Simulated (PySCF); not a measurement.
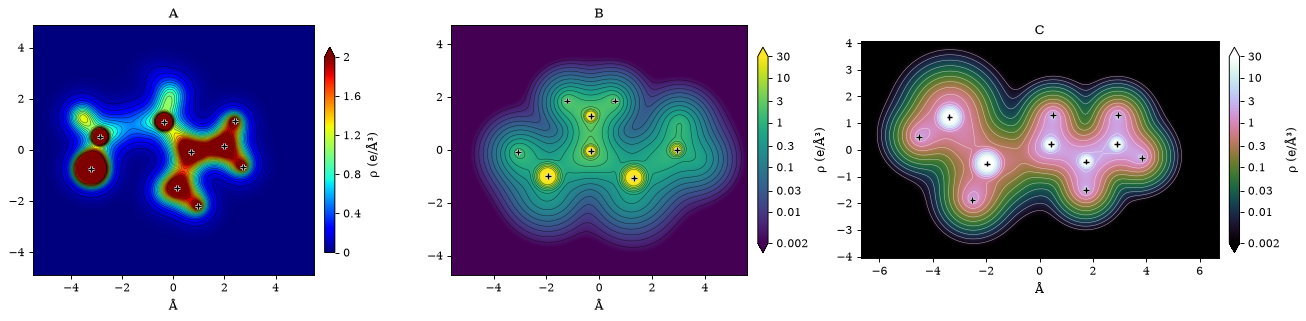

The total electron density of 3 systems, each on a plane through atoms (crosses mark nuclei in the plane).

Computed with PySCF, PBE0/pcSseg-1, SCF density, gas phase, non-relativistic.

System 1: C4H9B2F2N (SMILES C=C(C)B(N)CB(F)F), the plane of atoms C2, C1 and H10. Geometry: GFN2-xTB.

```xyz
18

C    -2.1642   -1.0168   -0.6795
C    -1.1708   -0.1902   -0.3643
C    -1.4740    1.2002    0.1221
B     0.3392   -0.6130   -0.4903
N     0.7420   -1.8674   -0.0735
C     1.4477    0.3909   -1.0924
B     2.1564    1.1207    0.0874
F     1.7889    2.2999    0.5622
F     3.1626    0.5826    0.7645
H    -3.2027   -0.7293   -0.6088
H    -1.9795   -2.0140   -1.0452
H    -1.0292    1.3582    1.1035
H    -2.5462    1.3733    0.1878
H    -1.0378    1.9383   -0.5484
H     0.1106   -2.5439    0.3217
H     1.6958   -2.1884   -0.1004
H     2.1721   -0.1966   -1.6541
H     0.9805    1.1020   -1.7686
```

System 2: C5H10FPSi, the plane of atoms C2, C1 and H9. Geometry: GFN2-xTB.

```csv
atom,x (Å),y (Å),z (Å)
C,-3.0426,0.1719,-0.7862
C,-1.8940,-0.4535,-0.6052
C,-0.6148,0.2097,-0.2298
C,0.5594,-0.1010,-1.1895
Si,1.7356,-0.4579,0.2786
P,3.0080,1.2979,0.8231
C,-0.0120,-0.3106,1.0920
F,-0.1400,0.5942,2.1297
H,-3.9440,-0.3541,-1.0513
H,-3.1284,1.2400,-0.6720
H,-1.8312,-1.5288,-0.7222
H,-0.7630,1.2874,-0.1382
H,0.7972,0.7244,-1.8559
H,0.3427,-0.9697,-1.8079
H,2.2996,-1.8144,0.3436
H,4.2093,0.6083,0.7487
H,2.8949,1.0941,2.1891
H,-0.4855,-1.2315,1.4418
```

System 3: C2H10B2Si2 (SMILES B[SiH](B)C(=C)[SiH3]), the plane of atoms C5, C4 and Si6. Geometry: GFN2-xTB.

```yaml
atoms:
  - { symbol: B, position_ang: [-1.5543, 0.5383, 1.5846] }
  - { symbol: Si, position_ang: [-0.8683, 0.6022, -0.2534] }
  - { symbol: B, position_ang: [-2.2325, -0.1850, -1.4152] }
  - { symbol: C, position_ang: [0.8309, -0.2922, -0.2766] }
  - { symbol: C, position_ang: [0.9943, -1.4567, -0.8971] }
  - { symbol: Si, position_ang: [2.2615, 0.4957, 0.6714] }
  - { symbol: H, position_ang: [-2.0815, 1.4576, 2.0792] }
  - { symbol: H, position_ang: [-1.5076, -0.4483, 2.2125] }
  - { symbol: H, position_ang: [-0.4862, 1.9811, -0.6716] }
  - { symbol: H, position_ang: [-3.0504, 0.4804, -1.9224] }
  - { symbol: H, position_ang: [-2.3335, -1.3411, -1.5670] }
  - { symbol: H, position_ang: [1.9351, -1.9905, -0.8934] }
  - { symbol: H, position_ang: [0.1995, -1.9427, -1.4444] }
  - { symbol: H, position_ang: [3.3921, -0.4345, 0.7538] }
  - { symbol: H, position_ang: [2.6957, 1.7241, 0.0016] }
  - { symbol: H, position_ang: [1.7977, 0.8207, 2.0264] }
```

> Match each panel to its system.

Panel A is system 1, C4H9B2F2N: the plane holds C, B, F and H. B–F (1.32 Å): ρ at the midpoint is about 2.2 e/Å³. Panel B is system 3, C2H10B2Si2: the plane holds Si, B, C and H. C–C (1.33 Å): the density is about 2.3 e/Å³ at the midpoint. Panel C is system 2, C5H10FPSi: the plane holds C, Si, P and H. C–C (1.32 Å): ρ at the midpoint is about 2.3 e/Å³.

Cost: 3 timed runs behind this (PBE0/pcSseg-1 NMR shielding; inputs of 16 to 18 atoms) took 33 to 49 s of wall time each, on one thread of Arm Neoverse V1. The hosts were shared, so the times are rough.
